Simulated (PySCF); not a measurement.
# C3H7NOSi: what the fields show

```yaml
atoms:
  - { symbol: C, position_ang: [2.1073, 0.4102, 0.6724] }
  - { symbol: C, position_ang: [1.1246, -0.4757, 0.5952] }
  - { symbol: Si, position_ang: [0.0734, -0.8034, -0.9365] }
  - { symbol: C, position_ang: [-1.6900, -0.1086, -0.5804] }
  - { symbol: N, position_ang: [-1.7974, 0.8460, 0.3728] }
  - { symbol: O, position_ang: [-2.6607, -0.4944, -1.2026] }
  - { symbol: H, position_ang: [2.3912, 1.0137, -0.1746] }
  - { symbol: H, position_ang: [2.6790, 0.5730, 1.5740] }
  - { symbol: H, position_ang: [0.8982, -1.0577, 1.4832] }
  - { symbol: H, position_ang: [0.6133, -0.0785, -2.0901] }
  - { symbol: H, position_ang: [-0.0440, -2.2367, -1.1988] }
  - { symbol: H, position_ang: [-0.9988, 1.1644, 0.8919] }
  - { symbol: H, position_ang: [-2.7006, 1.2483, 0.5756] }
```

Geometry: GFN2-xTB.

Theory: PySCF 2.14.0, PBE0/pcSseg-1, SCF density, gas phase, non-relativistic.

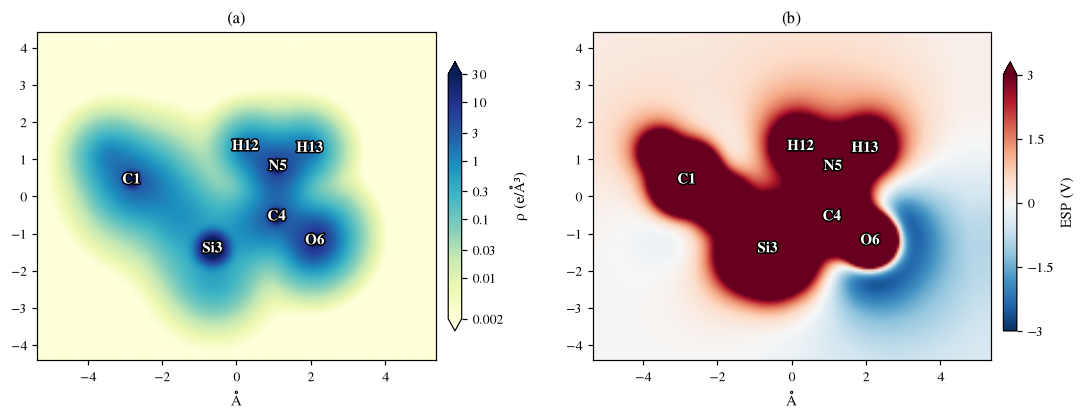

Figure 1. (a) electron density; (b) molecular electrostatic potential on the plane of atoms Si3, C4 and O6.

Question: What does the map show?

Answer: The plane passes through C, Si, N, O and H nuclei.
C–O (1.22 Å): ρ at the midpoint is about 3.2 e/Å³.
C–N (1.35 Å): ρ is about 2.3 e/Å³ halfway.
N–H (1.00 Å): the density is about 2.9 e/Å³ at the midpoint.
C–Si (1.93 Å): the density is about 0.91 e/Å³ at the midpoint.
In this plane, outside the dense part of the molecule, the potential is most negative (−2.6 V) near O6.

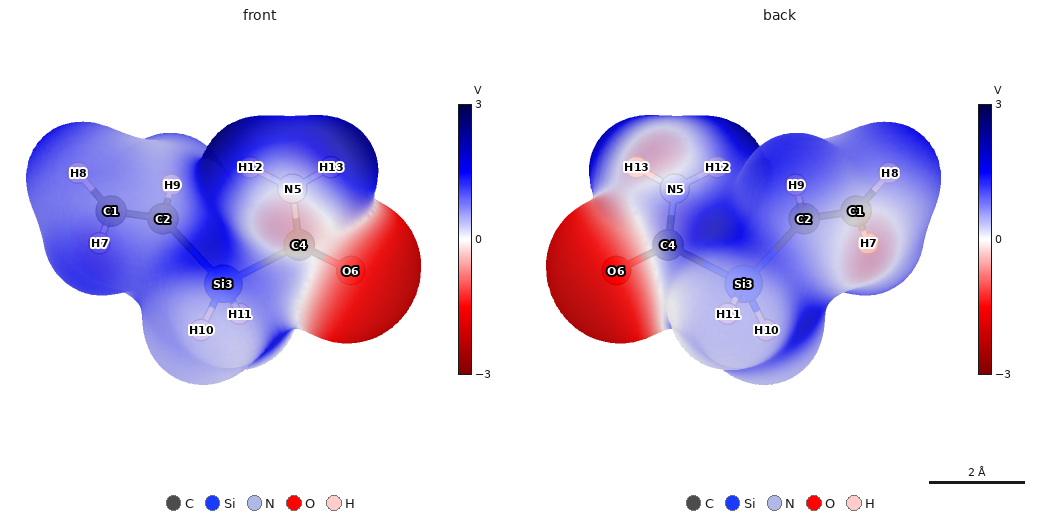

Figure 2. The molecular electrostatic potential painted on the density surface at 0.004 e/bohr³, seen from the front and from behind; the colour scale runs from red (negative) to blue (positive).

Question: Which sites attract a positive test charge, and which a negative one?

Answer: A positive charge is drawn to the negative regions and a negative charge to the positive ones. The most negative region (about −2.3 V) lies over O6, the most positive (about +2.5 V) over H12 and H13. O6 is a likely acceptor of a hydrogen bond.

Question: How polar is the molecule by this calculation?

Answer: Its dipole moment is 4.18 D.

Run time: the PBE0/pcSseg-1 NMR shielding run behind this (13 atoms in its input) needed 33 s (wall time) on one thread of Intel Xeon Platinum 8259CL, with a peak memory of 0.7 GiB. The host was shared with other jobs, which can slow a run.
